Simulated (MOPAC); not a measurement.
**Si2H5O2 (SMILES O[SiH2]O[SiH2]) at MNDOD**

Aim: the vertical ionisation energy of Si2H5O2 at MNDOD, from 2 runs. 

The calculation is run with MOPAC 23.2.5.

10 further runs of the same task are left out: 10 set aside as unsound or not needed.

### Step 1. Starting point

The species is Si2H5O2 (9 atoms), meant as a doublet with charge 0. As SMILES, `O[SiH2]O[SiH2]`. The shape was relaxed beforehand at MNDOD. This is one conformer, not always the lowest.

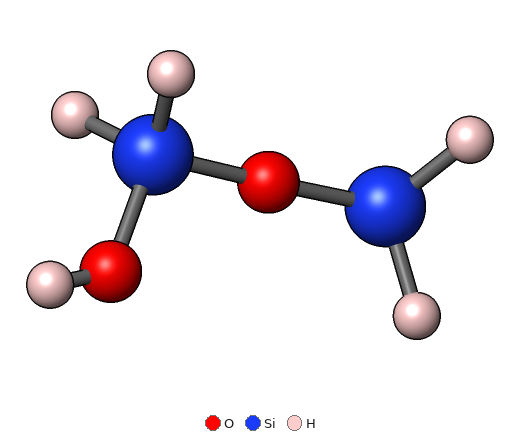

Viewed from a chosen angle; oxygen red, silicon blue, hydrogen pink.

### Step 2. The harmonic vibrations at MNDOD

calc.mop

```
FORCE DOUBLET UHF THERMO(298,398,100) MNDOD AUX(PRECISION=6) T=10M THREADS=1
H5O2Si2 charge 0

O -1.882786 1 0.641753 1 0.720724 1
Si -0.340137 1 1.165557 1 0.207668 1
O 0.479407 1 -0.194258 1 -0.384339 1
Si 1.340059 1 -1.538314 1 -0.972346 1
H -2.585310 1 1.133789 1 1.108335 1
H 0.383466 1 1.744767 1 1.282183 1
H -0.448985 1 2.141597 1 -0.817152 1
H 2.557696 1 -1.726566 1 -0.264023 1
H 0.568174 1 -2.729068 1 -0.910405 1
```

Command:

```
$ mopac calc.mop
```

calc.out:

```text
MOPAC v23.2.5
MNDOD CALCULATION RESULTS
[...]
           Empirical Formula: H5 O2 Si2  =     9 atoms
      MOLECULAR POINT GROUP   :   C1
[...]
 DIPOLE           X         Y         Z       TOTAL
 POINT-CHG.     0.308    -0.512     1.500     1.615
 HYBRID        -0.682    -0.501    -0.780     1.150
 SUM           -0.374    -1.013     0.721     1.298
          GRADIENT NORM =   0.01699
[...]
         ENERGY IS NOT MEANINGFULL. ZERO POINT ENERGY PRINTED
[...]
 FREQUENCY           -21.58         Si4 -- H 9         +45.7% (-99.9%)      0.7%
[...]
 FREQUENCY            84.02         O 1 -- Si2         +43.7% (518.4%)      0.1%
[...]
 FREQUENCY          2353.55         Si4 -- H 9         +64.5% ( 79.7%)     99.2%
[...]
 FREQUENCY          2361.95         Si2 -- H 7         +52.1% ( 73.0%)     98.8%
[...]
 FREQUENCY          2382.89         Si2 -- H 6         +51.4% ( 71.1%)     98.7%
[...]
 FREQUENCY          4041.01         O 1 -- H 5         +99.6% (100.0%)     99.9%
[...]
   TEMP. (K)   PARTITION FUNCTION   H.O.F.    ENTHALPY  HEAT CAPACITY ENTROPY
                                   KCAL/MOL   CAL/MOLE    CAL/K/MOL  CAL/K/MOL
 298.00  VIB.     0.2008D+03                  2591.1865    15.6085    19.2322
         ROT.     0.1267D+06                   888.3052     2.9809    26.3301
         INT.     0.2544D+08                  3479.4917    18.5893    45.5623
         TRA.     0.8701D+27                  1480.5087     4.9681    39.5062
         TOT.                     -132.220    4960.0004    23.5575    85.0684
 298.00  VIB.     0.2008D+03                  2591.1865    15.6085    19.2322
         ROT.     0.1267D+06                   888.3052     2.9809    26.3301
[...]
           FORCE CONSTANT IN CARTESIAN COORDINATES (Millidynes/A)
    ATOM   CHEMICAL       X               Y               Z
   NUMBER   SYMBOL  FORCE CONSTANT  FORCE CONSTANT  FORCE CONSTANT
      1       O        9.077889        5.764382        0.340911
      2      Si        7.552763        7.394866        5.304157
      3       O        1.533721        9.119105        0.618562
      4      Si        4.152715        6.569324        3.081189
      5       H        4.254414        5.258772        0.021322
      6       H        0.811110        1.075807        2.251018
      7       H        0.810654        1.057346        2.272798
      8       H        1.281197        0.475179        2.034003
      9       H        1.967987        1.563827        0.265986
[...]
 * JOB ENDED NORMALLY *
[...]
```

Wall time 0.47 s (1 thread of Arm Neoverse N1, shared host).

### Step 3. The singlet cation: a single-point energy at MNDOD

input.mop

```
MNDOD CHARGE=1 1SCF DISP AUX(PRECISION=6) T=10M THREADS=1
H5O2Si2, MNDOD

O -1.882786 1 0.641753 1 0.720724 1
Si -0.340137 1 1.165557 1 0.207668 1
O 0.479407 1 -0.194258 1 -0.384339 1
Si 1.340059 1 -1.538314 1 -0.972346 1
H -2.585310 1 1.133789 1 1.108335 1
H 0.383466 1 1.744767 1 1.282183 1
H -0.448985 1 2.141597 1 -0.817152 1
H 2.557696 1 -1.726566 1 -0.264023 1
H 0.568174 1 -2.729068 1 -0.910405 1
```

Command:

```
$ mopac input.mop
```

input.out, shortened:

```text
MOPAC v23.2.5
MNDOD CALCULATION RESULTS
[...]
           Empirical Formula: H5 O2 Si2  =     9 atoms
      MOLECULAR POINT GROUP   :   C1
[...]
     SCF FIELD WAS ACHIEVED
[...]
                              SUM =         60.91685 KCAL/MOL = FINAL HEAT OF FORMATION
          TOTAL ENERGY            =       -882.11269 EV
          ELECTRONIC ENERGY       =      -2319.29396 EV
          CORE-CORE REPULSION     =       1437.18127 EV
          COSMO AREA              =        139.49 SQUARE ANGSTROMS
          COSMO VOLUME            =        131.47 CUBIC ANGSTROMS
          IONIZATION POTENTIAL    =         16.255088 EV
          HOMO LUMO ENERGIES (EV) =        -16.255 -8.102
          NO. OF FILLED LEVELS    =         12
          MOLECULAR WEIGHT        =         93.2093         POINT GROUP:  C1
[...]
              NET ATOMIC CHARGES AND DIPOLE CONTRIBUTIONS
  ATOM NO.   TYPE          CHARGE      No. of ELECS.   s-Pop       p-Pop       d-Pop
    1          O          -0.504794        6.5048     1.74046     4.76433
    2         Si           1.166551        2.8334     0.91309     1.47607     0.44429
    3          O          -0.604393        6.6044     1.70623     4.89816
    4         Si           1.565212        2.4348     0.99546     1.18661     0.25272
    5          H           0.283668        0.7163     0.71633
    6          H          -0.263290        1.2633     1.26329
    7          H          -0.271345        1.2713     1.27135
    8          H          -0.186897        1.1869     1.18690
    9          H          -0.184712        1.1847     1.18471
 DIPOLE           X         Y         Z       TOTAL
 POINT-CHG.     4.805    -5.367    -3.971     8.225
 HYBRID         0.122     0.354    -1.162     1.221
 SUM            4.927    -5.012    -5.133     8.703
[...]
 * JOB ENDED NORMALLY *
[...]
```

Run time: 0.04 s. Hardware: 1 thread of Arm Neoverse N1, shared host.

### Step 4. What came out

At MNDOD:

```
                                          quantity                 value
                   run 2, MNDOD: heat of formation       -132.2 kcal/mol
          run 2, MNDOD: lowest harmonic wavenumber  22i cm⁻¹ (imaginary)
         run 2, MNDOD: highest harmonic wavenumber             4041 cm⁻¹
                      singlet cation: total energy          -32.41704 Eh
                       singlet cation: HOMO energy             -16.25 eV
                       singlet cation: LUMO energy              -8.10 eV
                     singlet cation: HOMO–LUMO gap               8.15 eV
                 singlet cation: heat of formation         60.9 kcal/mol
vertical ionisation energy (to the singlet cation)              8.375 eV
```

**Reading.** The vertical ionisation energy comes to 8.38 eV (808 kJ/mol). Only the singlet of the ionised species was computed; a triplet could lie lower. 1 mode is imaginary (lowest 22i cm⁻¹); so small a value may be numerical noise or a very soft motion.
